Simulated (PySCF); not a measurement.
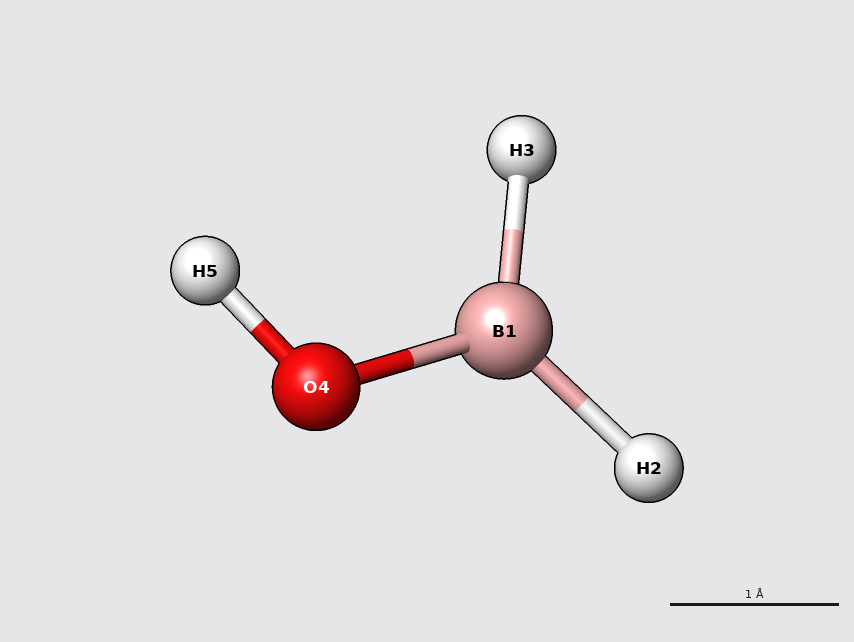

Computed geometry: PBE0-D4/def2-TZVP optimisation. No frequency run is at hand to confirm it as a minimum.

What are the angles H2–B1–H3, H2–B1–O4, H3–B1–O4, B1–O4–H5?

| angle | degrees |
| --- | --- |
| H2–B1–H3 | 122.5 |
| H2–B1–O4 | 116.8 |
| H3–B1–O4 | 120.6 |
| B1–O4–H5 | 113.5 |

Cost: the PBE0-D4/def2-TZVP relaxation behind this (5 atoms in its input) took 5.4 s of wall time on 4 threads of Arm Neoverse V1. The host was shared, so the time is rough.
